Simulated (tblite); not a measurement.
Run report: C₅H₁₅GaOS, frequency calculation

- system: C₅H₁₅GaOS
- method: GFN2-xTB harmonic vibrations, gas phase (tblite 0.8.0)

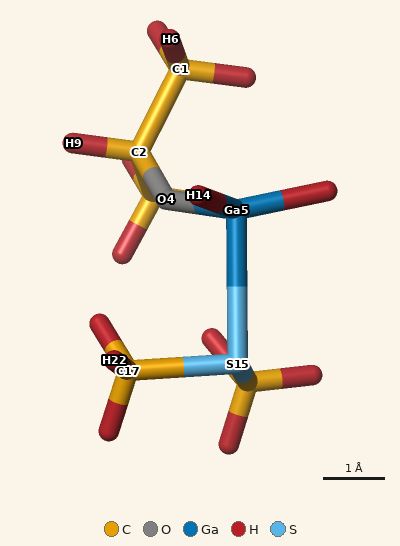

*The input geometry (stick view, seen at an oblique angle; atoms are numbered from 1 in the order of the input). Sticks mark near contacts.*

Bond lengths as drawn: C–C 1.53 Å, C–H 1.09 to 1.10 Å, C–O 1.40 Å, C–S 1.81 Å, Ga–H 1.55 Å, Ga–O 1.75 Å and Ga–S 2.53 Å.

The input
```
{"job": {"kind": "ir", "xc": "GFN2-xTB", "basis": "xTB"}, "charge": 0, "multiplicity": 1}
C     -0.545039    -0.004611     0.827045
C     -0.120402    -0.522454    -0.544161
C     -0.821699     0.264544    -1.653514
O      1.273558    -0.443923    -0.696861
Ga     2.781203     0.152048    -0.045820
H     -0.024503    -0.567282     1.601852
H     -0.263860     1.045210     0.915827
H     -1.618576    -0.108117     0.965820
H     -0.405889    -1.583093    -0.629836
H     -0.546800    -0.128892    -2.631139
H     -1.900155     0.189448    -1.540109
H     -0.529135     1.312189    -1.596765
H      2.848920     1.608579     0.478121
H      3.649860    -0.970401     0.567917
S      4.013746     0.356962    -2.247312
C      2.719593     1.207186    -3.192132
C      3.671597    -1.359046    -2.720916
H      2.774144     2.260137    -2.928300
H      1.747612     0.802464    -2.920203
H      2.918629     1.079393    -4.252429
H      3.784744    -1.458220    -3.796573
H      4.403244    -1.979186    -2.208636
H      2.666162    -1.628969    -2.400885
```

The first line tells a small driver script what to run in tblite; the rest is the geometry in Å.

Machine: 1 CPU thread, shared host.

Command:
```bash
OMP_NUM_THREADS=1 python <driver script> task.json out
```

The program's output
```
mode    cm-1     km/mol
  1      -7.3      0.78
  2      17.8      0.51
  3      56.7      0.78
  4      77.3      1.71
  5      97.0      1.50
  6      98.0      2.56
  7     137.4      0.28
  8     151.1      5.05
  9     155.7      0.88
 10     214.3     37.20
 11     216.8      9.06
 12     253.8      0.89
 13     260.0      0.62
 14     317.3      8.84
 15     367.1     89.06
 16     401.1      5.20
 17     445.1     19.22
 18     479.0     21.25
 19     521.5     18.78
 20     554.5    439.99
 21     700.4    196.20
 22     709.3     79.59
 23     741.3     10.66
 24     880.4     11.03
 25     892.5      1.17
 26     932.1      0.69
 27     937.6      1.26
 28     965.0      0.07
 29     968.3      6.19
 30    1003.4     39.13
 31    1006.7     50.65
 32    1138.1     12.35
 33    1153.4     94.70
 34    1171.4     93.22
 35    1307.9      0.31
 36    1311.8     16.93
 37    1315.6      6.56
 38    1318.8     13.80
 39    1386.7      7.64
 40    1399.6      6.71
 41    1419.8      7.14
 42    1428.6     12.14
 43    1430.9      2.41
 44    1439.9     13.34
 45    1471.4      2.59
 46    1481.8      0.50
 47    1489.0      3.49
 48    1500.9      3.16
 49    1690.2    554.97
 50    1712.3    169.77
 51    2840.5     79.50
 52    2991.7      0.68
 53    2994.2     27.56
 54    3003.7     29.64
 55    3009.8     16.40
 56    3013.5     50.30
 57    3016.0     18.16
 58    3027.9     22.99
 59    3031.4      0.41
 60    3034.0      2.02
 61    3037.6     64.80
 62    3038.1      3.66
 63    3041.7      7.30
ZPE 479.787  H(298)-E 520.380  G(298)-E 372.007 kJ/mol  S 497.65 J/(mol K)
```

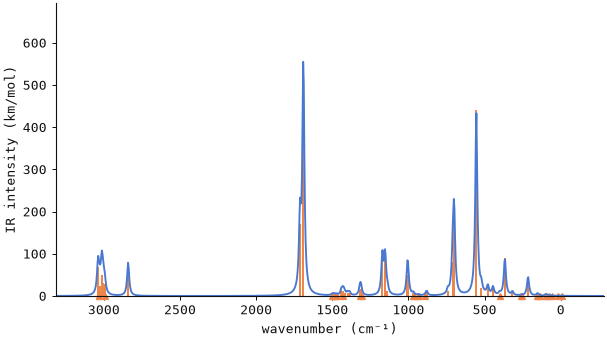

*Harmonic infrared spectrum, unscaled: sticks (degenerate modes added up, dark ones marked on the axis) with a Lorentzian envelope of 16 cm⁻¹ full width, scaled to the tallest stick.*

63 modes from 7i to 3042 cm⁻¹, none imaginary beyond the noise of the force constants (under 8i cm⁻¹). The strongest line is at 1690 cm⁻¹ (555 km/mol).

Key numbers

- outcome: converged
- total energy: −732.0671 eV
- zero-point energy: 114.6720 kcal/mol
- wall time: 3.4 s
- peak memory: 0.87 GiB

Hardware used: one thread of AMD EPYC 7R43. The machine was shared with other jobs.
